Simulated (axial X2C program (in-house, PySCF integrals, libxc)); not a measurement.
## Relativistic diatomic calculation for MoSr

MoSr, single determinant with M_S = 3 and |Λ| = 0. Level asked for: HF, spin-free X2C-1e, Mo dyall-cv3z, Sr dyall-cv3z (cores contracted) (axial X2C program (in-house, PySCF integrals, libxc)).

**Outcome**

- outcome: not converged in a step after the SCF shown
- largest ⟨S²⟩ along the curve: 12.14
- hardware: 1 thread of Intel Xeon (Sapphire Rapids), 16 GiB of memory available, shared host
- wall time: 8.6 s
- peak memory: 0.73 GiB

**Diagnosis**

The SCF whose log is shown converged, but a later step did not. The run therefore gave no full result. Hartree–Fock lacks correlation, so it usually binds too weakly.

**The input**
```
{"zs": [42, 38], "q": 0, "bas": ["dyall-cv3z", "dyall-cv3z"], "levels": ["PBE0", "HF", "r2SCAN0"], "cc": true, "r0": 3.23, "thr": -1.0, "nmax": 90, "npts": 10, "nst": 2, "ntry": 6}
```

The line is the task of a batch: nuclear charges, charge, bases, the levels to run, a first guess of the distance and further settings. This report covers HF without spin-orbit coupling. The log is that of the reference distance 3.416 Å.

The run was one of a batch that the task file lists, launched with:
```bash
python <driver script> task.json out
```

**The program's output**
```
spin-free X2C-1e  HF
basis functions 287  fitting functions 1365  grid points 5807
iter        total energy     max residual
   1      -7223.557488657     3.89e-01
   2      -7223.590373483     9.82e-03
   3      -7223.592486838     1.55e-02
   4      -7223.593087258     5.91e-03
   5      -7223.593276982     1.26e-03
   6      -7223.593393435     3.74e-03
   7      -7223.593432810     1.76e-03
   8      -7223.593442388     1.92e-04
   9      -7223.593444840     3.79e-04
  10      -7223.593445580     2.22e-04
  11      -7223.593445787     3.58e-05
  12      -7223.593445854     5.69e-05
  13      -7223.593445882     3.95e-05
  14      -7223.593445891     6.21e-06
  15      -7223.593445895     9.27e-06
  16      -7223.593445897     9.32e-06
  17      -7223.593445897     2.88e-06
converged
one-electron -10476.52442691  Coulomb 3232.47436512  exact exchange -226.78191708  xc functional 0.00000000  nuclear repulsion 247.23853297
correlated 8  virtual 358  natural virtual 90  E(MP2) -0.114719229  MP2 remainder -0.003660574
iter   CCSD correlation   residual
   1     -0.121625047   1.34e-01
   2     -0.126951016   6.85e-02
   3     -0.127966084   2.91e-02
   4     -0.128405084   1.44e-02
   5     -0.128530186   5.50e-03
   6     -0.128532684   2.16e-03
   7     -0.128543755   9.66e-04
   8     -0.128545803   5.22e-04
   9     -0.128547829   2.82e-04
  10     -0.128547531   1.37e-04
  11     -0.128547943   6.83e-05
  12     -0.128548425   3.36e-05
  13     -0.128548726   1.59e-05
  14     -0.128548839   7.72e-06
  15     -0.128548882   3.84e-06
  16     -0.128548908   1.83e-06
  17     -0.128548926   9.85e-07
(T) -0.005777548170405489  T1 0.0629  D1 0.1383  max T2 0.113
```

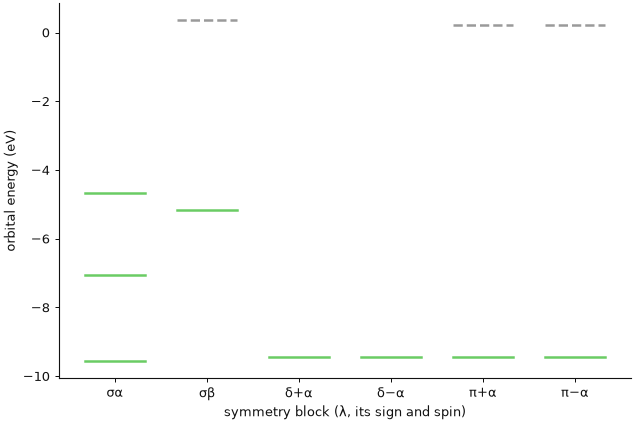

*Orbital energies near the frontier at 3.42 Å, filled (solid) and empty (dashed); a label such as π−α means λ = −1 and α spin.*

The highest filled orbital (σα; 48 % Sr s, 30 % Sr p) lies at −4.67 eV, the lowest empty one (π+α; 62 % Sr p, 37 % Mo p) at 0.21 eV.
